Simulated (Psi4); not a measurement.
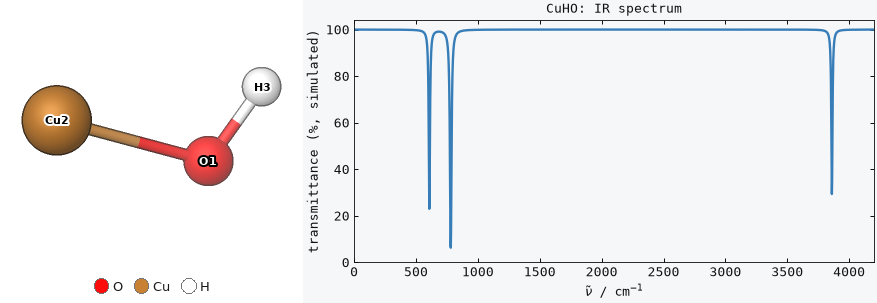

Infrared spectrum of CuHO, SMILES [OH][Cu], singlet. Unscaled harmonic wavenumbers and double-harmonic intensities, PBE0/def2-TZVP (dispersion D4) in Psi4 1.11, at a geometry relaxed at this level, isolated molecule. Lorentzian lines of 8 cm⁻¹ full width. Close modes add up in the curve.

**List the modes.**

| cm⁻¹ | km/mol |
| --- | --- |
| 607.8 | 37.8 |
| 780.4 | 72.7 |
| 3860.4 | 31.4 |

The Psi4 run behind this (3 atoms in its input) needed 78 s of wall time on 2 threads of Intel Xeon at 2.5 GHz (Skylake/Cascade Lake). The host was shared with other jobs, which can slow a run.
